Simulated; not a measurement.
GaP₃: geometry relaxation (part 1 of 2)

GaP₃ (R-3c, 8 atoms in the cell), computed with DFT PBE, scalar-relativistic, plane waves, PAW, no spin polarisation.

The structure was made by swapping elements on the sites of another compound; it need not be a known phase. It belongs to a series of runs on one base structure; here: AlF3 type (R-3c, No. 167).

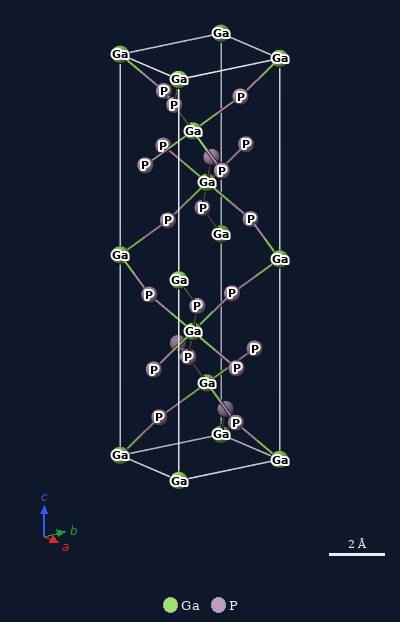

Fig. 1: The structure as given in the input (ball-and-stick view of the cell 3 times as large as that of the calculation, set on its symmetry axes, seen slightly off an axis).

**Input**
```yaml
crystal:
  lattice:
    - [2.9617351209, 1.7099585693, 4.9842561457]
    - [-2.9617351209, 1.7099585693, 4.9842561457]
    - [0.0, -3.4199171386, 4.9842561457]
  atoms:
    - { symbol: Ga, position: [0.5, 0.5, 0.5] }
    - { symbol: Ga, position: [0.0, 0.0, 0.0] }
    - { symbol: P, position: [0.1775, 0.3225, 0.75] }
    - { symbol: P, position: [0.75, 0.1775, 0.3225] }
    - { symbol: P, position: [0.3225, 0.75, 0.1775] }
    - { symbol: P, position: [0.8225, 0.6775, 0.25] }
    - { symbol: P, position: [0.25, 0.8225, 0.6775] }
    - { symbol: P, position: [0.6775, 0.25, 0.8225] }
basis:
  ecutwfc: 420
kpoints:
  mp_grid: { grid: [6, 6, 6] }
hamiltonian:
  xc: pbe
scf:
  occupations: { method: gaussian, width: 0.1 }
  lower_state_search: "off"
output:
  forces: true
  stress: true
  eigenvalues: true
relax:
  adjacent_minimum: "off"
  f_tol: 0.04
  max_steps: 70
  cell: { stress_tol: 0.4 }
```

Launch command:
```bash
dft run input.yaml --threads 1 --pin off --max-ram 2560MiB --backend cpu --events-out ev --progress --plain --runs-dir out
```

**What the program printed**
```
Engine: dft, x86_64-unknown-linux-gnu
Pseudopotentials: kind: paw
Pseudopotential: Ga, paw, valence charge 13, recommended cutoff 420 eV (normal), Ga.paw
Pseudopotential: P, paw, valence charge 5, recommended cutoff 420 eV (normal), P.paw
Functional definition: PBE
  parameter kappa = 0.804
  parameter beta = 0.06672455060314922
  exchange = pbe_x(kappa = kappa, mu = beta*pi^2/3)
  correlation = pbe_c(beta = beta)
Crystal: 8 atoms, lattice volume = 151.455 Å³
Basis set: ecut = 420 eV, 2951 PW (Γ), exchange–correlation on 90×90×90 points (8 copies of the dense FFT grid, shifted against one another)
Bands: 36, of which v1, the nominal top of the filled ones, is band 28 counted from 1 (27 counted from 0)
Symmetry: 12 space group operations
Space group: R-3c (ITA 167), of the structure as read, at distance tolerance 5.3e-5 Å
k-points: 32 of 216
Non-local potential: Ga, projectors of the file, l = 0: 2, l = 1: 2, l = 2: 3, l = 3: 1
Non-local potential: P, projectors of the file, l = 0: 2, l = 1: 2, l = 2: 2
PAW form: soft (Blöchl's): semilocal exchange-correlation on the pseudo side does not see the compensation charge
PAW one-centre angular grid: Ga, 590 points (default); XC on 64 Gauss nodes
PAW one-centre angular grid: P, 110 points (default); XC on 64 Gauss nodes
Initial density: superposition of atomic densities (neutral atoms: chi_scale 0, normalization atom), corrected by the library's trained network
Initial wavefunctions: pseudopotential atomic-orbital guess
Functional: x = pbe(κ = 0.804, μ = 0.2195149727645171), c = pbe(β = 0.06672455060314922)
SCF iter   1: F=—  HF=-12086.767426 eV  |F-HF|=—  |Δ(HF+E_count)|=         —  Δρ=2.84e-3  dr2=9.52e-3  ethr=1.77e-3  ⟨swp⟩=11.5  Hψ=6568  notcnv=0
preconditioner: auto → LDOS  [metal: Δε(μ)=0.022 eV  Ē_g=11.174 eV  σ=0.100 eV  W_gap=0.12  n_scr=26 (ndim 8)  ℏωp=22.6 eV  f_vac=0.021  D(μ)=5.30/eV (n_scr^D=50)  β→1.0]
SCF iter   2: F=—  HF=-12086.771996 eV  |F-HF|=—  |Δ(HF+E_count)|=   4.57e-3  Δρ=1.64e-3  dr2=3.08e-3  ethr=1.70e-5  ⟨swp⟩=2.1  Hψ=2318  notcnv=0  defer=3
SCF iter   3: F=—  HF=-12086.771111 eV  |F-HF|=—  |Δ(HF+E_count)|=   8.85e-4  Δρ=3.57e-4  dr2=2.01e-4  ethr=5.50e-6  ⟨swp⟩=2.0  Hψ=1998  notcnv=0  defer=3
SCF iter   4: F=—  HF=-12086.771019 eV  |F-HF|=—  |Δ(HF+E_count)|=   9.15e-5  Δρ=1.84e-4  dr2=2.80e-5  ethr=3.59e-7  ⟨swp⟩=2.0  Hψ=2010  notcnv=0  defer=3
SCF iter   5: F=—  HF=-12086.771076 eV  |F-HF|=—  |Δ(HF+E_count)|=   5.66e-5  Δρ=4.15e-5  dr2=2.59e-6  ethr=5.00e-8  ⟨swp⟩=2.0  Hψ=2008  notcnv=0  defer=3
SCF iter   6: F=—  HF=-12086.771077 eV  |F-HF|=—  |Δ(HF+E_count)|=   1.19e-6  Δρ=1.07e-5  dr2=1.61e-7  ethr=4.62e-9  ⟨swp⟩=2.9  Hψ=2237  notcnv=0  defer=3
SCF iter   7: F=-12086.771077 eV  HF=-12086.771077 eV  |F-HF|=3.76e-9  |Δ(HF+E_count)|=   1.40e-7  Δρ=2.47e-6  dr2=9.93e-9  ethr=1.79e-10  ⟨swp⟩=11.2  Hψ=5301  notcnv=0
SCF 1 converged in 7 iterations: F = -12086.771077 eV  dr2 = 9.93e-9
  greatest PAW one-centre occupation: 0.995 electrons in one spin orbital (limit 2), on the Ga atom at site 0 (counted from 0), in its partial waves of l = 2
relax step   1: F+E_penalty+E_count = -12086.77107715 eV  Δ(F+E_penalty+E_count) = +0.000e0 eV  max|allowed force component| = 1.451e0 eV/Å  Δτ_max = 0.0000 Å  P = +27.230 GPa  Ω = 151.455 Å³  (7 SCF iters, dr2 threshold 1.00e-7 eV, accepted)
Crystal: 8 atoms, lattice volume = 173.657 Å³
Basis set: ecut = 420 eV, 3419 PW (Γ), exchange–correlation on 90×90×90 points (8 copies of the dense FFT grid, shifted against one another)
Initial density: handed on by an earlier stage of this run
Initial wavefunctions: those handed on with the density
iter 1 solved again at ethr=2.61e-4 eV; its pass at ethr=3.10e-3 eV (dr2=1.46e-1 eV) is discarded
SCF iter   1: F=—  HF=-12089.765576 eV  |F-HF|=—  |Δ(HF+E_count)|=         —  Δρ=7.38e-3  dr2=1.47e-1  ethr=2.61e-4  ⟨swp⟩=1.4  Hψ=7672  notcnv=0
preconditioner: auto → LDOS  [metal: Δε(μ)=0.005 eV  Ē_g=10.455 eV  σ=0.100 eV  W_gap=0.03  n_scr=26 (ndim 8)  ℏωp=21.1 eV  f_vac=0.029  D(μ)=6.47/eV (n_scr^D=58)  β→1.0]
SCF iter   2: F=—  HF=-12089.720958 eV  |F-HF|=—  |Δ(HF+E_count)|=   4.46e-2  Δρ=3.73e-3  dr2=1.98e-2  ethr=2.61e-4  ⟨swp⟩=2.3  Hψ=1950  notcnv=0
SCF iter   3: F=—  HF=-12089.719638 eV  |F-HF|=—  |Δ(HF+E_count)|=   1.32e-3  Δρ=9.51e-4  dr2=2.18e-3  ethr=3.54e-5  ⟨swp⟩=2.0  Hψ=2067  notcnv=0
SCF iter   4: F=—  HF=-12089.719357 eV  |F-HF|=—  |Δ(HF+E_count)|=   2.81e-4  Δρ=5.08e-4  dr2=4.33e-4  ethr=3.88e-6  ⟨swp⟩=2.0  Hψ=2057  notcnv=0
SCF iter   5: F=—  HF=-12089.719190 eV  |F-HF|=—  |Δ(HF+E_count)|=   1.67e-4  Δρ=1.44e-4  dr2=3.66e-5  ethr=7.74e-7  ⟨swp⟩=2.0  Hψ=2057  notcnv=0
SCF iter   6: F=—  HF=-12089.719190 eV  |F-HF|=—  |Δ(HF+E_count)|=   1.69e-7  Δρ=3.75e-5  dr2=2.13e-6  ethr=6.53e-8  ⟨swp⟩=2.0  Hψ=2066  notcnv=0
SCF iter   7: F=-12089.719192 eV  HF=-12089.719192 eV  |F-HF|=5.54e-8  |Δ(HF+E_count)|=   1.70e-6  Δρ=8.77e-6  dr2=1.43e-7  ethr=1.43e-9  ⟨swp⟩=8.5  Hψ=5657  notcnv=0
SCF 2 converged in 7 iterations: F = -12089.719192 eV  dr2 = 1.43e-7
  greatest PAW one-centre occupation: 0.994 electrons in one spin orbital (limit 2), on the Ga atom at site 1 (counted from 0), in its partial waves of l = 2
relax step   2: F+E_penalty+E_count = -12089.71919163 eV  Δ(F+E_penalty+E_count) = -2.948e0 eV  max|allowed force component| = 8.807e-1 eV/Å  Δτ_max = 0.0807 Å  P = +8.967 GPa  Ω = 173.657 Å³  energy of the carried Pulay correction = -6.207e-3 eV  (7 SCF iters, dr2 threshold 8.00e-7 eV, accepted)
[... from here on the SCF iterations and repeated set-up lines of each step are left out, up to the last step ...]
SCF 3 converged in 7 iterations: F = -12090.955790 eV  dr2 = 5.88e-7
relax step   3: F+E_penalty+E_count = -12090.95578985 eV  Δ(F+E_penalty+E_count) = -1.237e0 eV  max|allowed force component| = 7.672e-1 eV/Å  Δτ_max = 0.1949 Å  P = +0.701 GPa  Ω = 180.849 Å³  energy of the carried Pulay correction = -8.041e-3 eV  (7 SCF iters, dr2 threshold 8.00e-7 eV, accepted)
SCF 4 converged in 7 iterations: F = -12092.103667 eV  dr2 = 2.58e-7
relax step   4: F+E_penalty+E_count = -12092.10366656 eV  Δ(F+E_penalty+E_count) = -1.148e0 eV  max|allowed force component| = 8.310e-1 eV/Å  Δτ_max = 0.1953 Å  P = -4.207 GPa  Ω = 179.223 Å³  energy of the carried Pulay correction = -7.633e-3 eV  (7 SCF iters, dr2 threshold 8.00e-7 eV, accepted)
SCF 5 converged in 7 iterations: F = -12093.541369 eV  dr2 = 2.00e-7
relax step   5: F+E_penalty+E_count = -12093.54136919 eV  Δ(F+E_penalty+E_count) = -1.438e0 eV  max|allowed force component| = 7.231e-1 eV/Å  Δτ_max = 0.1955 Å  P = -8.037 GPa  Ω = 173.234 Å³  energy of the carried Pulay correction = -6.097e-3 eV  (7 SCF iters, dr2 threshold 8.00e-7 eV, accepted)
SCF 6 converged in 7 iterations: F = -12095.078043 eV  dr2 = 2.73e-7
relax step   6: F+E_penalty+E_count = -12095.07804299 eV  Δ(F+E_penalty+E_count) = -1.537e0 eV  max|allowed force component| = 5.328e-1 eV/Å  Δτ_max = 0.1753 Å  P = -8.648 GPa  Ω = 159.352 Å³  energy of the carried Pulay correction = -2.309e-3 eV  (7 SCF iters, dr2 threshold 8.00e-7 eV, accepted)
SCF 7 converged in 8 iterations: F = -12096.403054 eV  dr2 = 5.14e-8
relax step   7: F+E_penalty+E_count = -12096.40305424 eV  Δ(F+E_penalty+E_count) = -1.325e0 eV  max|allowed force component| = 5.607e-1 eV/Å  Δτ_max = 0.1593 Å  P = -4.958 GPa  Ω = 141.850 Å³  energy of the carried Pulay correction = +2.976e-3 eV  (8 SCF iters, dr2 threshold 8.00e-7 eV, accepted)
SCF 8 converged in 7 iterations: F = -12096.894255 eV  dr2 = 3.43e-7
relax step   8: F+E_penalty+E_count = -12096.89425489 eV  Δ(F+E_penalty+E_count) = -4.912e-1 eV  max|allowed force component| = 4.245e-1 eV/Å  Δτ_max = 0.1950 Å  P = +7.520 GPa  Ω = 127.236 Å³  energy of the carried Pulay correction = +7.899e-3 eV  (7 SCF iters, dr2 threshold 8.00e-7 eV, accepted)
SCF 9 converged in 7 iterations: F = -12097.070180 eV  dr2 = 7.05e-8
relax step   9: F+E_penalty+E_count = -12097.07017986 eV  Δ(F+E_penalty+E_count) = -1.759e-1 eV  max|allowed force component| = 2.512e-1 eV/Å  Δτ_max = 0.0333 Å  P = -1.779 GPa  Ω = 144.214 Å³  energy of the carried Pulay correction = +2.226e-3 eV  (7 SCF iters, dr2 threshold 8.00e-7 eV, accepted)
SCF 10 converged in 7 iterations: F = -12097.046318 eV  dr2 = 7.40e-8
relax step  10: F+E_penalty+E_count = -12097.04631779 eV  Δ(F+E_penalty+E_count) = +2.386e-2 eV  max|allowed force component| = 7.435e-1 eV/Å  Δτ_max = 0.0614 Å  P = +2.135 GPa  Ω = 145.771 Å³  energy of the carried Pulay correction = +1.738e-3 eV  (7 SCF iters, dr2 threshold 8.00e-7 eV, rejected (line search))
SCF 11 converged in 9 iterations: F = -12097.129434 eV  dr2 = 9.64e-11
relax step  11: F+E_penalty+E_count = -12097.12943430 eV  Δ(F+E_penalty+E_count) = -5.925e-2 eV  max|allowed force component| = 7.591e-2 eV/Å  Δτ_max = 0.0054 Å  P = -0.733 GPa  Ω = 143.354 Å³  energy of the carried Pulay correction = +2.497e-3 eV  (9 SCF iters, accepted)
SCF 12 converged in 6 iterations: F = -12097.246927 eV  dr2 = 2.82e-7
relax step  12: F+E_penalty+E_count = -12097.24692651 eV  Δ(F+E_penalty+E_count) = -1.175e-1 eV  max|allowed force component| = 1.693e-2 eV/Å  Δτ_max = 0.0143 Å  P = -0.065 GPa  Ω = 142.557 Å³  energy of the carried Pulay correction = +2.750e-3 eV  (6 SCF iters, dr2 threshold 8.00e-7 eV, accepted)
SCF 13 converged in 6 iterations: F = -12097.376775 eV  dr2 = 1.10e-7
relax step  13: F+E_penalty+E_count = -12097.37677516 eV  Δ(F+E_penalty+E_count) = -1.298e-1 eV  max|allowed force component| = 4.877e-3 eV/Å  Δτ_max = 0.0237 Å  P = +0.283 GPa  Ω = 142.558 Å³  energy of the carried Pulay correction = +2.750e-3 eV  (6 SCF iters, dr2 threshold 8.00e-7 eV, accepted)
SCF 14 converged in 5 iterations: F = -12097.487061 eV  dr2 = 6.90e-7
relax step  14: F+E_penalty+E_count = -12097.48706071 eV  Δ(F+E_penalty+E_count) = -1.103e-1 eV  max|allowed force component| = 1.930e-2 eV/Å  Δτ_max = 0.0150 Å  P = +0.298 GPa  Ω = 144.890 Å³  energy of the carried Pulay correction = +2.013e-3 eV  (5 SCF iters, dr2 threshold 8.00e-7 eV, accepted)
SCF 15 converged in 7 iterations: F = -12097.576785 eV  dr2 = 7.97e-8
relax step  15: F+E_penalty+E_count = -12097.57678505 eV  Δ(F+E_penalty+E_count) = -8.972e-2 eV  max|allowed force component| = 3.403e-2 eV/Å  Δτ_max = 0.0032 Å  P = -0.071 GPa  Ω = 148.992 Å³  energy of the carried Pulay correction = +7.448e-4 eV  (7 SCF iters, dr2 threshold 8.00e-7 eV, accepted)
SCF 16 converged in 7 iterations: F = -12097.699714 eV  dr2 = 4.64e-7
relax step  16: F+E_penalty+E_count = -12097.69971398 eV  Δ(F+E_penalty+E_count) = -1.229e-1 eV  max|allowed force component| = 4.380e-2 eV/Å  Δτ_max = 0.0125 Å  P = +0.453 GPa  Ω = 150.312 Å³  energy of the carried Pulay correction = +3.442e-4 eV  (7 SCF iters, dr2 threshold 8.00e-7 eV, accepted)
SCF 17 converged in 6 iterations: F = -12097.825319 eV  dr2 = 1.41e-7
relax step  17: F+E_penalty+E_count = -12097.82531943 eV  Δ(F+E_penalty+E_count) = -1.256e-1 eV  max|allowed force component| = 1.589e-1 eV/Å  Δτ_max = 0.0144 Å  P = +0.483 GPa  Ω = 151.732 Å³  energy of the carried Pulay correction = -8.309e-5 eV  (6 SCF iters, dr2 threshold 8.00e-7 eV, accepted)
SCF 18 converged in 5 iterations: F = -12097.943878 eV  dr2 = 7.72e-7
relax step  18: F+E_penalty+E_count = -12097.94387804 eV  Δ(F+E_penalty+E_count) = -1.186e-1 eV  max|allowed force component| = 3.024e-2 eV/Å  Δτ_max = 0.0322 Å  P = +0.045 GPa  Ω = 151.557 Å³  energy of the carried Pulay correction = -3.049e-5 eV  (5 SCF iters, dr2 threshold 8.00e-7 eV, accepted)
SCF 19 converged in 6 iterations: F = -12098.009637 eV  dr2 = 6.29e-7
relax step  19: F+E_penalty+E_count = -12098.00963674 eV  Δ(F+E_penalty+E_count) = -6.576e-2 eV  max|allowed force component| = 5.125e-2 eV/Å  Δτ_max = 0.0372 Å  P = +0.173 GPa  Ω = 149.609 Å³  energy of the carried Pulay correction = +5.572e-4 eV  (6 SCF iters, dr2 threshold 8.00e-7 eV, accepted)
SCF 20 converged in 5 iterations: F = -12098.012517 eV  dr2 = 8.90e-8
relax step  20: F+E_penalty+E_count = -12098.01251686 eV  Δ(F+E_penalty+E_count) = -2.880e-3 eV  max|allowed force component| = 1.358e-2 eV/Å  Δτ_max = 0.0011 Å  P = -0.064 GPa  Ω = 150.241 Å³  energy of the carried Pulay correction = +3.656e-4 eV  (5 SCF iters, dr2 threshold 8.00e-7 eV, accepted)
SCF 21 converged in 8 iterations: F = -12098.228162 eV  dr2 = 6.28e-10
relax step  21: F+E_penalty+E_count = -12098.22816157 eV  Δ(F+E_penalty+E_count) = -2.156e-1 eV  max|allowed force component| = 2.112e-2 eV/Å  Δτ_max = 0.0000 Å  P = +1.428 GPa  Ω = 150.241 Å³  stress off target by 4.03e0 GPa  SCF on the basis re-selected at this cell (its energy is not comparable with the rows above)  (8 SCF iters)
SCF 22 converged in 6 iterations: F = -12098.365818 eV  dr2 = 2.40e-7
relax step  22: F+E_penalty+E_count = -12098.36581848 eV  Δ(F+E_penalty+E_count) = -1.377e-1 eV  max|allowed force component| = 1.402e-2 eV/Å  Δτ_max = 0.0194 Å  P = +0.971 GPa  Ω = 151.826 Å³  energy of the carried Pulay correction = -2.406e-4 eV  (6 SCF iters, dr2 threshold 8.00e-7 eV, accepted)
SCF 23 converged in 7 iterations: F = -12098.459698 eV  dr2 = 5.33e-8
relax step  23: F+E_penalty+E_count = -12098.45969847 eV  Δ(F+E_penalty+E_count) = -9.388e-2 eV  max|allowed force component| = 6.566e-2 eV/Å  Δτ_max = 0.0144 Å  P = +0.909 GPa  Ω = 153.197 Å³  energy of the carried Pulay correction = -4.361e-4 eV  (7 SCF iters, dr2 threshold 8.00e-7 eV, accepted)
SCF 24 converged in 6 iterations: F = -12098.492274 eV  dr2 = 1.42e-7
relax step  24: F+E_penalty+E_count = -12098.49227395 eV  Δ(F+E_penalty+E_count) = -3.258e-2 eV  max|allowed force component| = 5.142e-2 eV/Å  Δτ_max = 0.0160 Å  P = -0.188 GPa  Ω = 156.201 Å³  energy of the carried Pulay correction = -9.485e-4 eV  (6 SCF iters, dr2 threshold 8.00e-7 eV, accepted)
SCF 25 converged in 5 iterations: F = -12098.492838 eV  dr2 = 1.52e-7
relax step  25: F+E_penalty+E_count = -12098.49283801 eV  Δ(F+E_penalty+E_count) = -5.641e-4 eV  max|allowed force component| = 7.613e-3 eV/Å  Δτ_max = 0.0038 Å  P = -0.023 GPa  Ω = 156.075 Å³  energy of the carried Pulay correction = -9.299e-4 eV  (5 SCF iters, dr2 threshold 1.65e-7 eV, accepted)
Basis set: ecut = 420 eV, 3065 PW (Γ), exchange–correlation on 108×108×108 points (8 copies of the dense FFT grid, shifted against one another)
iter 1 solved again at ethr=7.99e-7 eV; its pass at ethr=3.10e-3 eV (dr2=4.47e-4 eV) is discarded
SCF iter   1: F=—  HF=-12098.494514 eV  |F-HF|=—  |Δ(HF+E_count)|=         —  Δρ=8.07e-4  dr2=2.88e-5  ethr=7.99e-7  ⟨swp⟩=4.2  Hψ=9335  notcnv=0
preconditioner: auto → Kerker (q_TF=auto, 2.300 Å⁻¹)  [metal: Δε(μ)=0.021 eV  Ē_g=11.566 eV  σ=0.100 eV  W_gap=0.12  n_scr=28 (ndim 8)  ℏωp=22.2 eV  f_vac=0.000  D(μ)=2.69/eV (n_scr^D=16)]
SCF iter   2: F=—  HF=-12098.499144 eV  |F-HF|=—  |Δ(HF+E_count)|=   4.63e-3  Δρ=4.11e-4  dr2=7.85e-6  ethr=5.13e-8  ⟨swp⟩=3.0  Hψ=2166  notcnv=0
SCF iter   3: F=—  HF=-12098.500727 eV  |F-HF|=—  |Δ(HF+E_count)|=   1.58e-3  Δρ=3.73e-5  dr2=2.55e-7  ethr=1.40e-8  ⟨swp⟩=2.0  Hψ=2089  notcnv=0
SCF iter   4: F=—  HF=-12098.500741 eV  |F-HF|=—  |Δ(HF+E_count)|=   1.43e-5  Δρ=5.08e-6  dr2=1.40e-8  ethr=4.55e-10  ⟨swp⟩=2.1  Hψ=2102  notcnv=0
SCF iter   5: F=-12098.500741 eV  HF=-12098.500741 eV  |F-HF|=1.68e-8  |Δ(HF+E_count)|=   5.51e-8  Δρ=1.90e-6  dr2=2.23e-9  ethr=9.14e-12  ⟨swp⟩=8.5  Hψ=4973  notcnv=0
SCF 26 converged in 5 iterations: F = -12098.500741 eV  dr2 = 2.23e-9
relax step  26: F+E_penalty+E_count = -12098.50074142 eV  Δ(F+E_penalty+E_count) = -7.903e-3 eV  max|allowed force component| = 8.166e-3 eV/Å  Δτ_max = 0.0000 Å  P = +0.064 GPa  Ω = 156.075 Å³  stress off target by 2.05e-1 GPa  SCF on the basis re-selected at this cell (its energy is not comparable with the rows above)  (5 SCF iters)
```

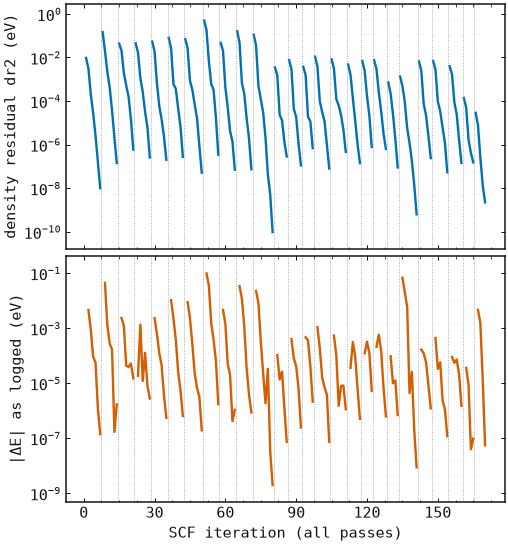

Fig. 2: Convergence of the self-consistent field: density residual dr2 and size of the energy change against the SCF iteration. The dotted lines part the SCF passes of the relaxation: geometry steps, rejected trials and re-solves on a re-selected basis. The 26 passes take 5 to 9 iterations each, 170 in all.

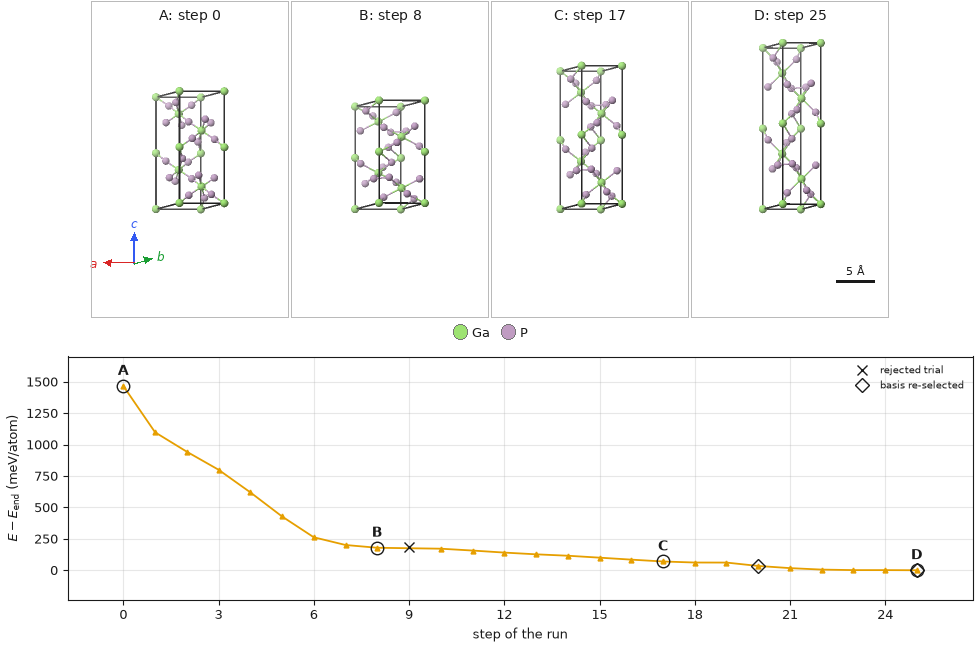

Fig. 3: Frames of the relaxation (ball-and-stick view of the cell 3 times as large as that of the calculation, set on its symmetry axes, seen at an oblique angle) above the curves, on which the letters mark them (the first geometry is step 0 here and step 1 in the log).

Cost: the PBE cell relaxation behind this (8 atoms in its input) needed 7.5 min of wall time on one thread of Intel Xeon Platinum 8259CL (Skylake/Cascade Lake), with a peak memory of 0.61 GiB. The host was shared, and the program was a development build.
